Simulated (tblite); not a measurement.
**C2H2BrF3 (2-bromo-1,1,1-trifluoroethane): GFN2-xTB**

Aim: the energy difference between two shapes of C2H2BrF3 (2-bromo-1,1,1-trifluoroethane) at GFN2-xTB, from 2 runs. 

The calculation is run with tblite 0.8.0.

10 further runs of the same task are left out: 10 set aside as unsound or not needed.

## 1. The structure to begin with

C2H2BrF3 has 8 atoms, charge 0, and is taken as a singlet. SMILES: `FC(F)(F)CBr`. Geometry: optimised at GFN2-xTB.

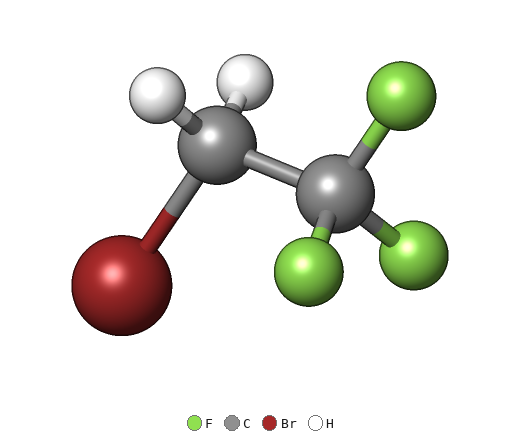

The structure, seen from a chosen angle (fluorine green, carbon grey, bromine red, hydrogen white).

## 2. Vibrational wavenumbers at GFN2-xTB

Input file molecule.xyz:

```xyz
8
start geometry
F     -0.617359    -1.079463     1.205566
C      0.251333    -0.644405     0.291594
F      1.408859    -0.419871     0.915193
F      0.460730    -1.662713    -0.560280
C     -0.252344     0.569946    -0.464010
Br    -0.549800     2.037273     0.757950
H     -1.196880     0.325402    -0.949707
H      0.495452     0.873861    -1.196326
```

Input file job.py:

```python
import json
import numpy as np
from tblite.interface import Calculator
from tblite.interface import symbols_to_numbers
from ase.data import atomic_masses

symbols = list(map(str, np.loadtxt("molecule.xyz", skiprows=2, usecols=0, dtype=str, ndmin=1)))
numbers = np.array(symbols_to_numbers(symbols))
positions = np.loadtxt("molecule.xyz", skiprows=2, usecols=(1, 2, 3), ndmin=2) / 0.5291772

tb = Calculator("GFN2-xTB", numbers, positions, charge=0, uhf=0)
tb.set("verbosity", 0)
tb.set("accuracy", 0.01)
result = tb.singlepoint()
h = 0.005  # bohr
n = positions.size
H, D = np.zeros((n, n)), np.zeros((n, 3))
for a in range(n):
    g, d = [], []
    for sign in (1, -1):
        x = positions.ravel().copy()
        x[a] += sign * h
        tb.update(x.reshape(-1, 3))
        y = tb.singlepoint()
        g.append(y.get('gradient').ravel())
        d.append(y.get('dipole'))
    H[a], D[a] = (g[0] - g[1]) / (2 * h), (d[0] - d[1]) / (2 * h)
mass = np.repeat(atomic_masses[numbers], 3)
H = (H + H.T) / 2 / np.sqrt(np.outer(mass, mass))
# project out translations and rotations
com = positions - atomic_masses[numbers] @ positions / atomic_masses[numbers].sum()
T = [np.tile(v, len(numbers)) for v in np.eye(3)] + [np.cross(com, v).ravel() for v in np.eye(3)]
U, sv, _ = np.linalg.svd((np.array(T) * np.sqrt(mass)).T)
Q = U[:, (sv > 1e-3 * sv.max()).sum():]
w, V = np.linalg.eigh(Q.T @ H @ Q)
freq = np.sign(w) * np.sqrt(np.abs(w)) * 5140.487
inten = (((Q @ V).T / np.sqrt(mass)) @ D) ** 2
inten = inten.sum(axis=1) * 974.88
print(f"E = {result.get('energy'):.8f} Eh, max gradient {np.abs(result.get('gradient')).max():.2e} Eh/bohr")
print("mode   frequency/cm^-1   IR/(km/mol)")
for i, (v, s) in enumerate(zip(freq, inten), 1):
    print(f"{i:4d} {v:14.2f} {s:14.3f}")
zpe = freq[freq > 0].sum() / 2 / 219474.63
print(f"imaginary modes: {(freq < -10).sum()}, zero-point energy {zpe:.6f} Eh = {zpe * 627.5095:.4f} kcal/mol")
out = {k: np.asarray(result.get(k)).tolist() for k in ("energy", "gradient", "charges", "dipole", "orbital-energies", "orbital-occupations")}
out.update(symbols=symbols, positions=(positions * 0.529177210903).tolist(), frequencies=freq.tolist(), intensities=inten.tolist(), zpe=zpe)
json.dump(out, open("results.json", "w"))
```

The run is started by

```sh
python job.py
```

Log:

```text
E = -23.58279504 Eh, max gradient 2.27e-05 Eh/bohr
mode   frequency/cm^-1   IR/(km/mol)
   1          58.34          7.306
   2         123.38          4.439
   3         286.77         12.519
   4         322.10          3.359
   5         466.66          8.003
   6         471.42          9.339
   7         567.94         52.295
   8         673.95         31.401
   9         822.24         14.229
  10         854.40          8.444
  11        1028.49        105.940
  12        1048.72        277.581
  13        1173.56        166.600
  14        1177.34        141.146
  15        1223.87         22.396
  16        1391.68         12.589
  17        3001.34          2.443
  18        3009.26          0.810
imaginary modes: 0, zero-point energy 0.040327 Eh = 25.3055 kcal/mol
```

It took 0.26 s on 1 thread of Arm Neoverse V2, shared host.

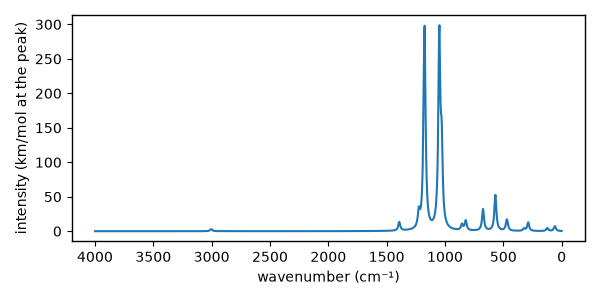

Harmonic infrared spectrum, unscaled, lines broadened by 10 cm⁻¹.

## 3. The distorted shape: energy and gradient at GFN2-xTB

Input file run.py:

```python
# GFN2-xTB energy and gradient with ASE
import json
import numpy as np
from ase import Atom, Atoms
from tblite.ase import TBLite
from ase.units import kJ, mol as mol_
from ase.units import Debye

system = Atoms([
    Atom("F", (-0.461184, -1.834142, 0.619849)),
    Atom("C", (0.410426, -1.395812, -0.286961)),
    Atom("F", (1.569836, -1.173022, 0.329499)),
    Atom("F", (0.605966, -2.385402, -1.172471)),
    Atom("C", (-0.091674, -0.180182, -1.028491)),
    Atom("Br", (-0.560950, 2.058650, 0.726410)),
    Atom("H", (-1.029654, -0.429542, -1.518461)),
    Atom("H", (0.652206, 0.115508, -1.764191)),
])
start = system.get_positions()

system.calc = TBLite(
    method="GFN2-xTB",
    charge=0,
    multiplicity=1,
    accuracy=0.1,
    spin_polarization=1.0,
)
print(f"Potential energy: {system.get_potential_energy() / (kJ / mol_):.6f} kJ/mol")
print(f"Dipole: {np.linalg.norm(system.get_dipole_moment()) / Debye:.4f} D")
print("Charges:", np.round(system.get_charges(), 4))
print("Forces (eV/angstrom):")
for a, F in zip(system, system.get_forces()):
    print(f"{a.symbol:<2} {F[0]:11.6f} {F[1]:11.6f} {F[2]:11.6f}")
json.dump(dict(energy=system.get_potential_energy(), forces=system.get_forces().tolist(), dipole=system.get_dipole_moment().tolist(), charges=system.get_charges().tolist(),
               symbols=system.get_chemical_symbols(), start=start.tolist(), final=system.positions.tolist()), open("results.json", "w"))
```

The run is started by

```sh
python run.py
```

Log:

```text
------------------------------------------------------------
  cycle        total energy    energy error   density error
------------------------------------------------------------
      1     -23.07738003627  -2.3160342E+01   1.8984295E-01
      2     -23.02451070469   5.2869332E-02   2.9152595E-01
      3     -23.40063174351  -3.7612104E-01   1.6983702E-01
      4     -23.49573194631  -9.5100203E-02   3.0287845E-02
      5     -23.48076792658   1.4964020E-02   5.6339683E-02
      6     -23.48313985063  -2.3719240E-03   4.8126788E-02
      7     -23.49628906969  -1.3149219E-02   1.4296780E-02
      8     -23.49674114192  -4.5207223E-04   1.1399567E-02
      9     -23.49669597126   4.5170663E-05   1.1395715E-02
     10     -23.49247619871   4.2197726E-03   2.9969290E-02
     11     -23.49687723305  -4.4010343E-03   9.6568935E-03
     12     -23.49737506531  -4.9783226E-04   4.1048890E-04
     13     -23.49736786736   7.1979519E-06   1.1999969E-03
     14     -23.49737562666  -7.7592975E-06   3.6341131E-05
     15     -23.49737549472   1.3193597E-07   1.5771043E-04
     16     -23.49737562923  -1.3451296E-07   2.0075329E-05
     17     -23.49737562734   1.8954793E-09   2.7688783E-05
     18     -23.49737563133  -3.9907455E-09   1.8783295E-06
------------------------------------------------------------

 total:                                   0.006 sec
Potential energy: -61692.351232 kJ/mol
Dipole: 2.3442 D
Charges: [-0.1846  0.495  -0.1845 -0.1875 -0.0666 -0.1193  0.1238  0.1238]
Forces (eV/angstrom):
F     0.055525   -0.197809    0.066798
C    -0.279010    1.056911    0.453068
F     0.089894   -0.186406    0.062455
F     0.029589   -0.119579   -0.062658
C    -0.048058    0.170638    0.048985
Br    0.400864   -1.890496   -1.450055
H    -0.216831    0.553429    0.453849
H    -0.031973    0.613312    0.427557
```

Wall time 0.14 s (1 thread of Arm Neoverse V2, shared host).

## 4. What came out

At GFN2-xTB:

```
                                 quantity         value
                first shape: total energy  -23.58280 Eh
               first shape: dipole moment        3.17 D
                 first shape: HOMO energy     -12.12 eV
                 first shape: LUMO energy      -7.12 eV
               first shape: HOMO–LUMO gap       4.99 eV
    first shape: largest force on an atom    0.001 eV/Å
  first shape: lowest harmonic wavenumber       58 cm⁻¹
 first shape: highest harmonic wavenumber     3009 cm⁻¹
           first shape: zero-point energy  105.9 kJ/mol
            distorted shape: total energy  -23.49738 Eh
           distorted shape: dipole moment        2.34 D
distorted shape: largest force on an atom    2.416 eV/Å
   energy change with the atoms displaced      2.324 eV
```

**Reading.** With the atoms displaced the energy rises by 2.32 eV (54 kcal/mol). All 18 modes (first shape) are real, so the shape is a minimum at this level. Mulliken charges (first shape) run from -0.21 on F4 to +0.50 on C2. Mulliken charges (distorted shape) run from -0.19 on F4 to +0.50 on C2.
